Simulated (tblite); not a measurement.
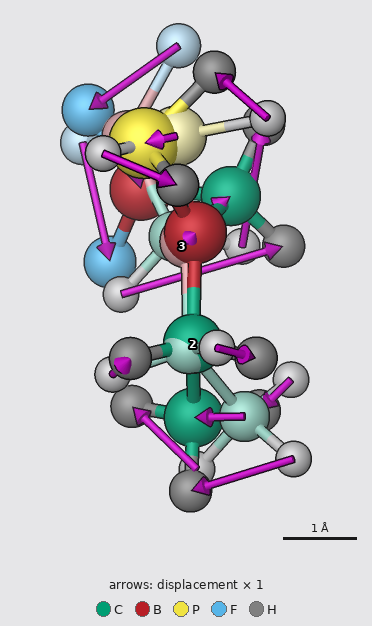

This is a relaxation of C₃H₉B₂F₂P. The starting structure is drawn faded, the final one solid; purple arrows show the displacements, at their true length. The two geometries are superimposed by the best rigid fit.

A ball-and-stick model, seen from a free direction.

Method: GFN2-xTB geometry optimisation, gas phase (tblite). 

> Describe the change and its energy.

After 212 geometry steps the energy has fallen by 223.7 kJ/mol. The largest move after the best rigid fit is that of an H atom, 2.35 Å. By element the largest moves are H 2.35 Å, F 1.74 Å, C 1.02 Å, B 0.75 Å, P 0.50 Å. Among the contacts that change: B–F 1.460 → 1.319 Å, H–P 1.473 → 1.382 Å, H–P 1.453 → 1.383 Å, B–C 1.614 → 1.582 Å. Among the angles between lasting bonds that change: B–P–H 111.9° → 98.8°, B–P–H 112.5° → 100.3°, H–P–H 106.3° → 95.1°. Among other motions, groups turn about B–P by about 75°, B–C by about 70°, B–C by about 60°.

Run time: the GFN2-xTB geometry optimisation behind this (17 atoms in its input) took 4.7 s of wall time on one thread of Intel Xeon at 2.5 GHz, with a peak memory of 0.18 GiB. The host was shared with other jobs, which can slow a run.
